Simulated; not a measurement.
# Nudged elastic band, with input and output: BiSi30C32 (part 1 of 4)

BiSi30C32 (defect cell, 63 atoms in the cell), computed with DFT, PBEsol, PAW, plane waves.

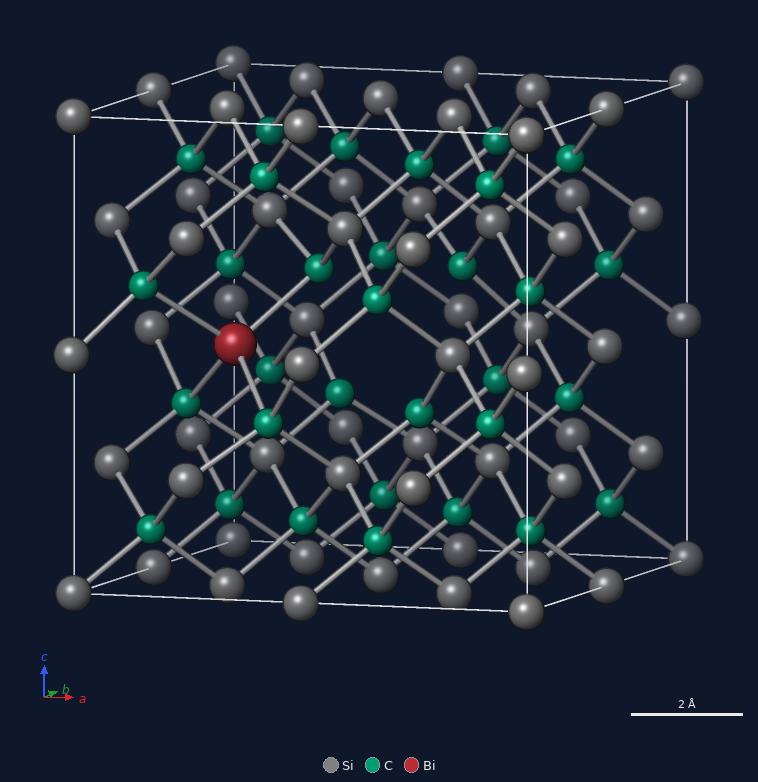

Fig. 1: The structure as given in the input (ball-and-stick view of the cell of the calculation, seen slightly off an axis). An atom can appear more than once, as a periodic image.

## Input file
```yaml
crystal:
  lattice:
    - [8.713706, 0.000000, 0.000000]
    - [0.000000, 8.713706, 0.000000]
    - [0.000000, 0.000000, 8.713706]
  atoms:
    - { symbol: Si, position: [0.999029, 0.998573, 0.000046] }
    - { symbol: Si, position: [0.995671, 0.995220, 0.500056] }
    - { symbol: Si, position: [0.998828, 0.500382, 0.998596] }
    - { symbol: Si, position: [0.993969, 0.504108, 0.500180] }
    - { symbol: Si, position: [0.500840, 0.998382, 0.998595] }
    - { symbol: Si, position: [0.504568, 0.993510, 0.500192] }
    - { symbol: Si, position: [0.500467, 0.500014, 0.001856] }
    - { symbol: Si, position: [0.249869, 0.249410, 0.998953] }
    - { symbol: Si, position: [0.248663, 0.751075, 0.001654] }
    - { symbol: Si, position: [0.250461, 0.747459, 0.499960] }
    - { symbol: Si, position: [0.751532, 0.248210, 0.001662] }
    - { symbol: Si, position: [0.747919, 0.250006, 0.499966] }
    - { symbol: Si, position: [0.749398, 0.748948, 0.999298] }
    - { symbol: Si, position: [0.746424, 0.745969, 0.500092] }
    - { symbol: Si, position: [0.248710, 0.994795, 0.246171] }
    - { symbol: Si, position: [0.249661, 0.995376, 0.753401] }
    - { symbol: Si, position: [0.248318, 0.504952, 0.242979] }
    - { symbol: Si, position: [0.252288, 0.508346, 0.756068] }
    - { symbol: Si, position: [0.749706, 0.997820, 0.249626] }
    - { symbol: Si, position: [0.749333, 0.997804, 0.750348] }
    - { symbol: Si, position: [0.747579, 0.500049, 0.250851] }
    - { symbol: Si, position: [0.749222, 0.497848, 0.751706] }
    - { symbol: Si, position: [0.995259, 0.248248, 0.246179] }
    - { symbol: Si, position: [0.995833, 0.249209, 0.753404] }
    - { symbol: Si, position: [0.998271, 0.749251, 0.249633] }
    - { symbol: Si, position: [0.998258, 0.748882, 0.750350] }
    - { symbol: Si, position: [0.505413, 0.247872, 0.242975] }
    - { symbol: Si, position: [0.508794, 0.251821, 0.756060] }
    - { symbol: Si, position: [0.500496, 0.747120, 0.250840] }
    - { symbol: Si, position: [0.498297, 0.748768, 0.751708] }
    - { symbol: C, position: [0.124912, 0.124453, 0.124873] }
    - { symbol: C, position: [0.112693, 0.112239, 0.636875], spin: 0.125 }
    - { symbol: C, position: [0.121543, 0.627163, 0.121211] }
    - { symbol: C, position: [0.124504, 0.624384, 0.625788] }
    - { symbol: C, position: [0.627618, 0.121090, 0.121213] }
    - { symbol: C, position: [0.624845, 0.124051, 0.625789] }
    - { symbol: C, position: [0.625537, 0.625082, 0.125181] }
    - { symbol: C, position: [0.633966, 0.633512, 0.640448], spin: 0.125 }
    - { symbol: C, position: [0.374207, 0.373755, 0.124529] }
    - { symbol: C, position: [0.399529, 0.399064, 0.652688], spin: 0.125 }
    - { symbol: C, position: [0.375512, 0.874419, 0.123181] }
    - { symbol: C, position: [0.374421, 0.874184, 0.625250] }
    - { symbol: C, position: [0.874877, 0.375049, 0.123194] }
    - { symbol: C, position: [0.874641, 0.373965, 0.625249] }
    - { symbol: C, position: [0.874544, 0.874087, 0.124716] }
    - { symbol: C, position: [0.872591, 0.872135, 0.625296] }
    - { symbol: C, position: [0.389621, 0.108984, 0.359648], spin: 0.125 }
    - { symbol: C, position: [0.375274, 0.124642, 0.874323] }
    - { symbol: C, position: [0.362444, 0.634032, 0.362758], spin: 0.125 }
    - { symbol: C, position: [0.375112, 0.629108, 0.881546] }
    - { symbol: C, position: [0.875324, 0.123182, 0.375217] }
    - { symbol: C, position: [0.873782, 0.123534, 0.876425] }
    - { symbol: C, position: [0.872211, 0.626261, 0.374946] }
    - { symbol: C, position: [0.874994, 0.624378, 0.875363] }
    - { symbol: C, position: [0.109455, 0.389138, 0.359661], spin: 0.125 }
    - { symbol: C, position: [0.125097, 0.374818, 0.874322] }
    - { symbol: C, position: [0.123641, 0.874880, 0.375219] }
    - { symbol: C, position: [0.123994, 0.873328, 0.876422] }
    - { symbol: C, position: [0.634485, 0.361991, 0.362765], spin: 0.125 }
    - { symbol: C, position: [0.629564, 0.374652, 0.881548] }
    - { symbol: C, position: [0.626708, 0.871761, 0.374935] }
    - { symbol: C, position: [0.624834, 0.874547, 0.875369] }
    - { symbol: Bi, position: [0.262547, 0.262079, 0.504036], spin: 0.125 }
  symmetry: { detect: false }
kpoints:
  mp_grid: { grid: [1, 1, 1], shift: [0.25, 0.25, 0.25] }
hamiltonian:
  xc: pbesol
magnetization:
  spin_polarized: true
scf:
  occupations: { method: fermi_dirac, width: 0.01 }
neb:
  images: 5
  f_tol: 0.06
  max_iterations: 90
  relax_end_points: true
  final_atoms:
    - { symbol: Si, position: [0.999029, 0.998573, 0.000046] }
    - { symbol: Si, position: [0.995671, 0.995220, 0.500056] }
    - { symbol: Si, position: [0.998828, 0.500382, 0.998596] }
    - { symbol: Si, position: [0.993969, 0.504108, 0.500180] }
    - { symbol: Si, position: [0.500840, 0.998382, 0.998595] }
    - { symbol: Si, position: [0.504568, 0.993510, 0.500192] }
    - { symbol: Si, position: [0.500467, 0.500014, 0.001856] }
    - { symbol: Si, position: [0.249869, 0.249410, 0.998953] }
    - { symbol: Si, position: [0.248663, 0.751075, 0.001654] }
    - { symbol: Si, position: [0.250461, 0.747459, 0.499960] }
    - { symbol: Si, position: [0.751532, 0.248210, 0.001662] }
    - { symbol: Si, position: [0.747919, 0.250006, 0.499966] }
    - { symbol: Si, position: [0.749398, 0.748948, 0.999298] }
    - { symbol: Si, position: [0.746424, 0.745969, 0.500092] }
    - { symbol: Si, position: [0.248710, 0.994795, 0.246171] }
    - { symbol: Si, position: [0.249661, 0.995376, 0.753401] }
    - { symbol: Si, position: [0.248318, 0.504952, 0.242979] }
    - { symbol: Si, position: [0.252288, 0.508346, 0.756068] }
    - { symbol: Si, position: [0.749706, 0.997820, 0.249626] }
    - { symbol: Si, position: [0.749333, 0.997804, 0.750348] }
    - { symbol: Si, position: [0.747579, 0.500049, 0.250851] }
    - { symbol: Si, position: [0.749222, 0.497848, 0.751706] }
    - { symbol: Si, position: [0.995259, 0.248248, 0.246179] }
    - { symbol: Si, position: [0.995833, 0.249209, 0.753404] }
    - { symbol: Si, position: [0.998271, 0.749251, 0.249633] }
    - { symbol: Si, position: [0.998258, 0.748882, 0.750350] }
    - { symbol: Si, position: [0.505413, 0.247872, 0.242975] }
    - { symbol: Si, position: [0.508794, 0.251821, 0.756060] }
    - { symbol: Si, position: [0.500496, 0.747120, 0.250840] }
    - { symbol: Si, position: [0.498297, 0.748768, 0.751708] }
    - { symbol: C, position: [0.124912, 0.124453, 0.124873] }
    - { symbol: C, position: [0.112693, 0.112239, 0.636875], spin: 0.125 }
    - { symbol: C, position: [0.121543, 0.627163, 0.121211] }
    - { symbol: C, position: [0.124504, 0.624384, 0.625788] }
    - { symbol: C, position: [0.627618, 0.121090, 0.121213] }
    - { symbol: C, position: [0.624845, 0.124051, 0.625789] }
    - { symbol: C, position: [0.625537, 0.625082, 0.125181] }
    - { symbol: C, position: [0.633966, 0.633512, 0.640448], spin: 0.125 }
    - { symbol: C, position: [0.374207, 0.373755, 0.124529] }
    - { symbol: C, position: [0.399529, 0.399064, 0.652688], spin: 0.125 }
    - { symbol: C, position: [0.375512, 0.874419, 0.123181] }
    - { symbol: C, position: [0.374421, 0.874184, 0.625250] }
    - { symbol: C, position: [0.874877, 0.375049, 0.123194] }
    - { symbol: C, position: [0.874641, 0.373965, 0.625249] }
    - { symbol: C, position: [0.874544, 0.874087, 0.124716] }
    - { symbol: C, position: [0.872591, 0.872135, 0.625296] }
    - { symbol: C, position: [0.389621, 0.108984, 0.359648], spin: 0.125 }
    - { symbol: C, position: [0.375274, 0.124642, 0.874323] }
    - { symbol: C, position: [0.362444, 0.634032, 0.362758], spin: 0.125 }
    - { symbol: C, position: [0.375112, 0.629108, 0.881546] }
    - { symbol: C, position: [0.875324, 0.123182, 0.375217] }
    - { symbol: C, position: [0.873782, 0.123534, 0.876425] }
    - { symbol: C, position: [0.872211, 0.626261, 0.374946] }
    - { symbol: C, position: [0.874994, 0.624378, 0.875363] }
    - { symbol: C, position: [0.109455, 0.389138, 0.359661], spin: 0.125 }
    - { symbol: C, position: [0.125097, 0.374818, 0.874322] }
    - { symbol: C, position: [0.123641, 0.874880, 0.375219] }
    - { symbol: C, position: [0.123994, 0.873328, 0.876422] }
    - { symbol: C, position: [0.634485, 0.361991, 0.362765], spin: 0.125 }
    - { symbol: C, position: [0.629564, 0.374652, 0.881548] }
    - { symbol: C, position: [0.626708, 0.871761, 0.374935] }
    - { symbol: C, position: [0.624834, 0.874547, 0.875369] }
    - { symbol: Bi, position: [0.500000, 0.500000, 0.500000], spin: 0.125 }
```

Machine: 1 × NVIDIA H100 80GB HBM3, 4 threads of AMD EPYC, 45 GiB of memory available, shared host.

Command:
```bash
dft run in.yaml --threads 4 --pin off --max-ram 42750MiB --runs-dir r --events-out ev --progress --plain --backend cuda --devices 0, --max-vram 37GiB
```

## The program's output
```
Pseudopotentials: kind: paw
Functional definition: PBEsol
  exchange = pbesol_x
  correlation = pbesol_c
parallel-image band execution: 3 concurrent image workers
NEB image 0
Crystal: 63 atoms, lattice volume = 661.620 Å³
Basis set: ecut = 420 eV, 13037 PW (Γ), exchange–correlation on 120×120×120 points (8 copies of the dense FFT grid, shifted against one another)
Bands: 195, of which v1, the nominal top of the filled ones, is band 132 counted from 1 (131 counted from 0)
Symmetry: 1 space group operations
k-points: 1
Non-local potential: Si, projectors of the file, l = 0: 2, l = 1: 2, l = 2: 2
Non-local potential: C, projectors of the file, l = 0: 2, l = 1: 2, l = 2: 1
Non-local potential: Bi, projectors of the file, l = 0: 2, l = 1: 2, l = 2: 2, l = 3: 2
PAW form: soft (Blöchl's): semilocal exchange-correlation on the pseudo side does not see the compensation charge
PAW frozen core: Si, regenerated for the run's functional, and the local potential with it (the file was generated under x = pbe(κ = 0.804, μ = 0.2195149727645171), c = pbe(β = 0.06672455060314922))
PAW frozen core: C, regenerated for the run's functional, and the local potential with it (the file was generated under x = pbe(κ = 0.804, μ = 0.2195149727645171), c = pbe(β = 0.06672455060314922))
PAW frozen core: Bi, regenerated for the run's functional, and the local potential with it (the file was generated under x = pbe(κ = 0.804, μ = 0.2195149727645171), c = pbe(β = 0.06672455060314922))
PAW one-centre angular grid: Si, 110 points (default); XC on 64 Gauss nodes
PAW one-centre angular grid: C, 110 points (default); XC on 64 Gauss nodes
PAW one-centre angular grid: Bi, 590 points (default); XC on 64 Gauss nodes
Initial density: superposition of atomic densities (chi_scale 0.1, normalization cell)
Starting moments: Σ|m| = 1 μB on 8 of 63 sites
Initial wavefunctions: pseudopotential atomic-orbital guess
Functional: x = pbesol(κ = 0.804, μ = 0.12345679012345678), c = pbesol(β = 0.046)
SCF iter   1: F=—  HF=-38838.478627 eV  |F-HF|=—  |Δ(HF+E_count)|=         —  Δρ=7.34e-2 (↑7.34e-2 ↓7.28e-2)  dr2=1.75e2  dr2_m=1.59e-1  M=0.993 μB ∫|m|=1.095 μB  β_m=0.30  ethr=3.10e-3  ⟨swp⟩=6.0  Hψ=1610  notcnv=0  defer=108
preconditioner: auto → Resta (q_TF=auto, 2.339 Å⁻¹)  ε∞=4.2  [insulator: Δε(μ)=0.114 eV  Ē_g=13.154 eV  σ=0.010 eV  W_gap=0.99  n_scr=146 (ndim 8)  ℏωp=23.4 eV  f_vac=0.000  D(μ)=0.67/eV (n_scr^D=0)  ε∞_Penn≈4.2]
spin=Collinear: Resta preconditioning applied to the charge; magnetization (m = ρ↑ − ρ↓) channel mixes plain (no charge-response kernel on spin).
SCF iter   2: F=—  HF=-38801.105882 eV  |F-HF|=—  |Δ(HF+E_count)|=    3.74e1  Δρ=4.16e-2 (↑4.16e-2 ↓4.11e-2)  dr2=5.41e1  dr2_m=1.53e-1  M=0.992 μB ∫|m|=1.092 μB  β_m=0.30  ethr=3.10e-3  ⟨swp⟩=3.0  Hψ=722  notcnv=0  defer=116
SCF iter   3: F=—  HF=-38786.016307 eV  |F-HF|=—  |Δ(HF+E_count)|=    1.51e1  Δρ=1.74e-2 (↑1.74e-2 ↓1.52e-2)  dr2=6.87e0  dr2_m=6.59e-2  M=1.000 μB ∫|m|=1.101 μB  β_m=0.30  ethr=3.10e-3  ⟨swp⟩=4.0  Hψ=549  notcnv=0  defer=116
SCF iter   4: F=—  HF=-38785.161715 eV  |F-HF|=—  |Δ(HF+E_count)|=   8.55e-1  Δρ=1.24e-2 (↑1.24e-2 ↓1.11e-2)  dr2=2.59e0  dr2_m=4.63e-2  M=1.000 μB ∫|m|=1.140 μB  β_m=0.30  ethr=2.61e-3  ⟨swp⟩=2.0  Hψ=452  notcnv=0  defer=118
SCF iter   5: F=—  HF=-38785.613235 eV  |F-HF|=—  |Δ(HF+E_count)|=   4.52e-1  Δρ=1.19e-2 (↑1.19e-2 ↓1.19e-2)  dr2=8.50e0  dr2_m=3.48e-2  M=1.000 μB ∫|m|=1.084 μB  β_m=0.30  ethr=9.84e-4  ⟨swp⟩=2.5  Hψ=498  notcnv=0  defer=118
SCF iter   6: F=—  HF=-38785.133502 eV  |F-HF|=—  |Δ(HF+E_count)|=   4.80e-1  Δρ=1.01e-2 (↑1.01e-2 ↓8.67e-3)  dr2=5.28e0  dr2_m=3.32e-2  M=1.000 μB ∫|m|=1.090 μB  β_m=0.30  ethr=9.84e-4  ⟨swp⟩=1.5  Hψ=451  notcnv=0  defer=118
SCF iter   7: F=—  HF=-38784.903460 eV  |F-HF|=—  |Δ(HF+E_count)|=   2.30e-1  Δρ=8.62e-3 (↑8.62e-3 ↓5.89e-3)  dr2=3.08e0  dr2_m=3.73e-2  M=1.000 μB ∫|m|=1.168 μB  β_m=0.30  ethr=9.84e-4  ⟨swp⟩=3.0  Hψ=474  notcnv=0  defer=118
SCF iter   8: F=—  HF=-38784.769031 eV  |F-HF|=—  |Δ(HF+E_count)|=   1.34e-1  Δρ=5.41e-3 (↑5.41e-3 ↓1.47e-3)  dr2=5.42e-1  dr2_m=4.09e-2  M=1.000 μB ∫|m|=1.415 μB  β_m=0.30  ethr=9.84e-4  ⟨swp⟩=2.0  Hψ=277  notcnv=0  defer=118
SCF iter   9: F=—  HF=-38784.752489 eV  |F-HF|=—  |Δ(HF+E_count)|=   1.65e-2  Δρ=4.25e-3 (↑4.25e-3 ↓2.38e-3)  dr2=1.71e-1  dr2_m=5.29e-2  M=1.000 μB ∫|m|=1.697 μB  β_m=0.30  ethr=2.06e-4  ⟨swp⟩=1.5  Hψ=275  notcnv=0  defer=118
SCF iter  10: F=—  HF=-38784.771954 eV  |F-HF|=—  |Δ(HF+E_count)|=   1.95e-2  Δρ=3.45e-3 (↑3.45e-3 ↓3.41e-3)  dr2=1.71e-2  dr2_m=6.95e-2  M=1.000 μB ∫|m|=2.022 μB  β_m=0.30  ethr=6.50e-5  ⟨swp⟩=2.5  Hψ=349  notcnv=0  defer=118
SCF iter  11: F=—  HF=-38784.819980 eV  |F-HF|=—  |Δ(HF+E_count)|=   4.80e-2  Δρ=4.14e-3 (↑4.14e-3 ↓3.40e-3)  dr2=2.27e-2  dr2_m=8.46e-2  M=1.000 μB ∫|m|=2.337 μB  β_m=0.30  ethr=6.50e-6  ⟨swp⟩=4.5  Hψ=592  notcnv=0  defer=117
SCF iter  12: F=—  HF=-38784.868414 eV  |F-HF|=—  |Δ(HF+E_count)|=   4.84e-2  Δρ=3.48e-3 (↑3.48e-3 ↓3.04e-3)  dr2=1.25e-2  dr2_m=6.33e-2  M=1.000 μB ∫|m|=2.465 μB  β_m=0.30  ethr=6.50e-6  ⟨swp⟩=3.0  Hψ=589  notcnv=0  defer=117
SCF iter  13: F=—  HF=-38784.919480 eV  |F-HF|=—  |Δ(HF+E_count)|=   5.11e-2  Δρ=2.89e-3 (↑2.38e-3 ↓2.89e-3)  dr2=1.55e-1  dr2_m=2.61e-2  M=1.000 μB ∫|m|=2.383 μB  β_m=0.30  ethr=4.74e-6  ⟨swp⟩=4.0  Hψ=573  notcnv=0  defer=117
SCF iter  14: F=—  HF=-38784.920489 eV  |F-HF|=—  |Δ(HF+E_count)|=   1.01e-3  Δρ=2.52e-3 (↑2.52e-3 ↓2.25e-3)  dr2=9.24e-3  dr2_m=3.36e-2  M=1.000 μB ∫|m|=2.597 μB  β_m=0.30  ethr=4.74e-6  ⟨swp⟩=3.0  Hψ=649  notcnv=0  defer=117
SCF iter  15: F=—  HF=-38784.937022 eV  |F-HF|=—  |Δ(HF+E_count)|=   1.65e-2  Δρ=1.89e-3 (↑1.89e-3 ↓1.83e-3)  dr2=1.06e-3  dr2_m=2.08e-2  M=1.000 μB ∫|m|=2.631 μB  β_m=0.30  ethr=3.51e-6  ⟨swp⟩=3.0  Hψ=504  notcnv=0  defer=117
Mixer restart at iter 15: flushing history
spin-set hold released at iteration 15 (site moments' squared step at or under half its running peak, from the soft ceiling on): the magnetisation degrees of freedom join the quasi-Newton model from the next iteration; the mixer history was flushed
SCF iter  16: F=—  HF=-38784.949826 eV  |F-HF|=—  |Δ(HF+E_count)|=   1.28e-2  Δρ=1.57e-3 (↑1.57e-3 ↓1.47e-3)  dr2=1.43e-3  dr2_m=1.39e-2  M=1.000 μB ∫|m|=2.672 μB  β_m=0.50  ethr=4.04e-7  ⟨swp⟩=3.0  Hψ=615  notcnv=0  defer=117
SCF iter  17: F=—  HF=-38784.971439 eV  |F-HF|=—  |Δ(HF+E_count)|=   2.16e-2  Δρ=4.32e-4 (↑2.92e-4 ↓4.32e-4)  dr2=1.25e-3  dr2_m=6.51e-4  M=1.000 μB ∫|m|=2.779 μB  β_m=0.59  ethr=4.04e-7  ⟨swp⟩=4.0  Hψ=769  notcnv=0  defer=117
SCF iter  18: F=—  HF=-38784.972244 eV  |F-HF|=—  |Δ(HF+E_count)|=   8.05e-4  Δρ=1.59e-4 (↑1.59e-4 ↓1.11e-4)  dr2=2.29e-4  dr2_m=8.36e-5  M=1.000 μB ∫|m|=2.814 μB  β_m=0.68  ethr=4.04e-7  ⟨swp⟩=3.0  Hψ=530  notcnv=0  defer=117
SCF iter  19: F=—  HF=-38784.972802 eV  |F-HF|=—  |Δ(HF+E_count)|=   5.58e-4  Δρ=8.68e-5 (↑5.95e-5 ↓8.68e-5)  dr2=6.73e-5  dr2_m=2.80e-5  M=1.000 μB ∫|m|=2.814 μB  β_m=0.81  ethr=8.71e-8  ⟨swp⟩=2.0  Hψ=491  notcnv=0  defer=117
SCF iter  20: F=—  HF=-38784.972019 eV  |F-HF|=—  |Δ(HF+E_count)|=   7.84e-4  Δρ=3.06e-5 (↑3.06e-5 ↓2.66e-5)  dr2=6.16e-6  dr2_m=3.99e-6  M=1.000 μB ∫|m|=2.816 μB  β_m=0.87  ethr=2.56e-8  ⟨swp⟩=3.0  Hψ=575  notcnv=0  defer=117
NSCF: frozen V_eff on 1 k-points
NEB image 6
preconditioner: auto → Kerker (q_TF=auto, 2.339 Å⁻¹)  [metal: Δε(μ)=0.005 eV  Ē_g=13.230 eV  σ=0.010 eV  W_gap=0.13  n_scr=146 (ndim 8)  ℏωp=23.4 eV  f_vac=0.000  D(μ)=49.13/eV (n_scr^D=514)]
spin=Collinear: Kerker preconditioning applied to the charge; magnetization (m = ρ↑ − ρ↓) channel mixes plain (no charge-response kernel on spin).
preconditioner: auto → Resta (q_TF=auto, 2.339 Å⁻¹)  ε∞=4.3  [insulator: Δε(μ)=0.024 eV  Ē_g=12.916 eV  σ=0.010 eV  W_gap=0.54  n_scr=146 (ndim 8)  ℏωp=23.4 eV  f_vac=0.000  D(μ)=35.25/eV (n_scr^D=340)  ε∞_Penn≈4.3]
spin=Collinear: Resta preconditioning applied to the charge; magnetization (m = ρ↑ − ρ↓) channel mixes plain (no charge-response kernel on spin).
Mixer restart at iter 15: flushing history
spin-set hold released at iteration 15 (site moments' squared step at or under half its running peak, from the soft ceiling on): the magnetisation degrees of freedom join the quasi-Newton model from the next iteration; the mixer history was flushed
Mixer restart at iter 101: flushing history
iteration 101: the SCF's residuals had fallen too slowly under its mixing. It goes on by minimising its free energy, and can end on another state than longer mixing would; under `scf.algorithm: density_mixing` no SCF does so, but by `scf.convergence.dm_fallback`
the starting moments were not kept: 1 of 8 ended reversed and 3 kept their direction, counting a site from 0.1 of the cell's largest site moment. The largest reversed, site 31 (counted from 0, in the order of the report's site_moments_mub), started with +0.125 μB and closes at -2.9e-1 μB in its sphere.
NSCF: frozen V_eff on 1 k-points
NEB end point (image 0): max|allowed force component| = 1.389e-2 eV/Å (the criterion of neb.relax_end_points is 1.200e-2)
NEB end point (image 6): max|allowed force component| = 6.021e0 eV/Å (the criterion of neb.relax_end_points is 1.200e-2)
NEB image 0, for its relaxation
Initial density: handed on by an earlier stage of this run
Starting moments: Σ|m| = 1 μB on 8 of 63 sites; this step starts from the density that it was given
Initial wavefunctions: those handed on with the density
preconditioner: auto → Resta (q_TF=auto, 2.339 Å⁻¹)  ε∞=4.6  [insulator: Δε(μ)=0.545 eV  Ē_g=12.404 eV  σ=0.010 eV  W_gap=1.00  n_scr=146 (ndim 8)  ℏωp=23.4 eV  f_vac=0.000  D(μ)=0.00/eV (n_scr^D=0)  ε∞_Penn≈4.6]
spin=Collinear: Resta preconditioning applied to the charge; magnetization (m = ρ↑ − ρ↓) channel mixes plain (no charge-response kernel on spin).
the starting moments were not kept: 1 of 8 ended reversed and 3 kept their direction, counting a site from 0.1 of the cell's largest site moment. The largest reversed, site 37 (counted from 0, in the order of the report's site_moments_mub), started with +0.125 μB and closes at -3.5e-1 μB in its sphere.
```

The PBEsol path search behind this (63 atoms in its input) took 2.1 min (wall time) on one NVIDIA H100 GPU, with 4 threads of AMD EPYC 7R13. The machine was shared, so the time is rough. The program was a development build.
